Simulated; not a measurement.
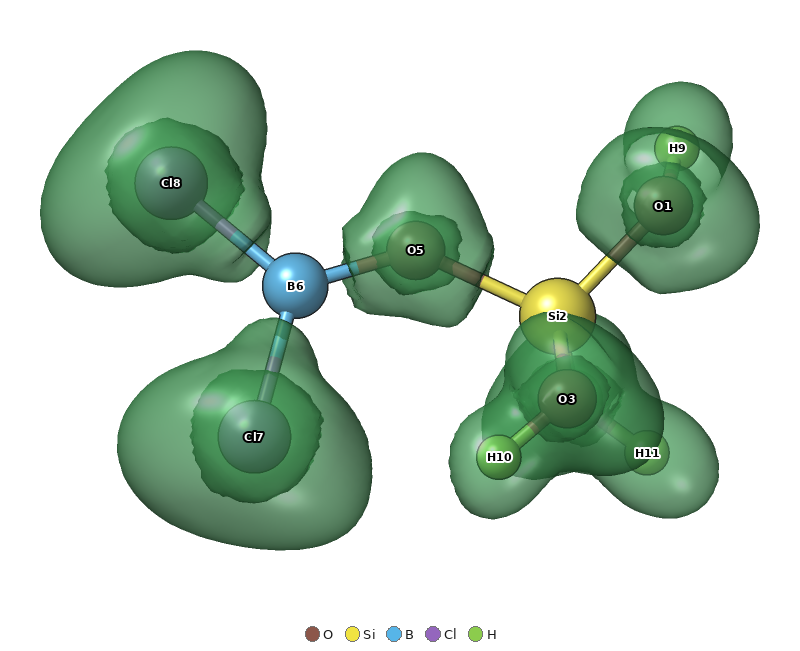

Figure. BCl₂H₃O₄Si. Isosurface of the electron localisation function at 0.75 (green), seen at a tilt. Core shells and regions of very low density are left out.

Geometry: PBE0-D4/def2-TZVP.

Level of theory: RKS PBE0-D4/def2-TZVPP.

Input file:

```
crystal:
  periodic: [false, false, false]
  atoms:
    - {symbol: O, position_ang: [0.519189, -0.368007, -2.162448]}
    - {symbol: Si, position_ang: [0.236598, -0.475687, -0.573334]}
    - {symbol: O, position_ang: [1.694061, -0.738424, 0.080045]}
    - {symbol: O, position_ang: [-0.892273, -1.580306, -0.176854]}
    - {symbol: O, position_ang: [-0.442900, 0.934798, -0.042910]}
    - {symbol: B, position_ang: [-0.576372, 1.567381, 1.115788]}
    - {symbol: Cl, position_ang: [0.189773, 0.961560, 2.595936]}
    - {symbol: Cl, position_ang: [-1.513205, 3.040706, 1.221488]}
    - {symbol: H, position_ang: [-0.233316, -0.264948, -2.745752]}
    - {symbol: H, position_ang: [1.763173, -0.630853, 1.031437]}
    - {symbol: H, position_ang: [-0.679330, -2.503120, -0.322795]}
basis:
  gaussian: {orbitals: def2-TZVPP}
hamiltonian: {xc: pbe0, dispersion: d4}
output: {orbitals: {seedname: orbitals}}
```

Command:

```sh
dft run in.yaml --threads 4 --pin off --events-out ev --progress --plain --max-ram 11315MiB
```

### Describe the localisation domains.

The surface consists of two regions on Cl in which the atom's valence shell and bonds are merged, one region on O in which the atom's valence shell and bonds are merged and three joined regions spread over several atoms (H, O), in which their bonds and any lone pairs are merged.

Values along some short contacts:
B–O (1.33 Å): the ELF peaks at about 0.85 between the atoms: a polar covalent bond. Si–O (1.62 Å): the ELF peaks at about 0.85 between the atoms, as expected for a polar covalent bond.

Cost: the PBE0-D4/def2-TZVPP single point behind this (11 atoms in its input) took 12 s of wall time on 4 threads of Arm Neoverse V1. The host was shared, and the program was a development build.
